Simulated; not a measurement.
# BaS: zone-centre modes as displacements

BaS (space group P6₃/mmc, No. 194). The arrows show how the atoms move in two of the vibrations at the zone centre; half a period later all arrows turn round. Modes computed with PBEsol by linear response (a plane-wave cutoff of 420 eV and 6 × 6 × 4 k-points), at the computed lattice constants.

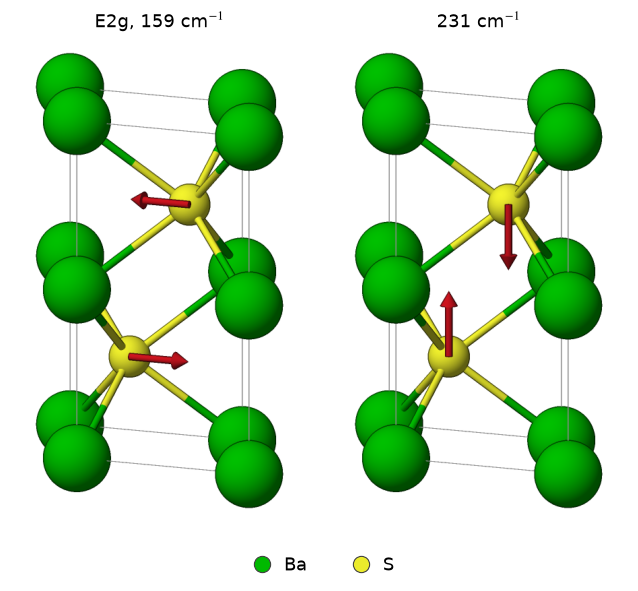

The E2g mode at 159 cm⁻¹ is twofold, so the motion can also point elsewhere; in it only S atoms move. It is seen in Raman scattering. The mode at 231 cm⁻¹: only S atoms move.

The structure was drawn up for calculations; no measured crystal of this kind stands behind it.

Run time: 4.8 min on 4 threads of Arm Neoverse V2, shared host (DFPT phonons and Raman tensors, PBEsol, BaS, 4 atoms, k-mesh 6×6×4, cutoff 420 eV).
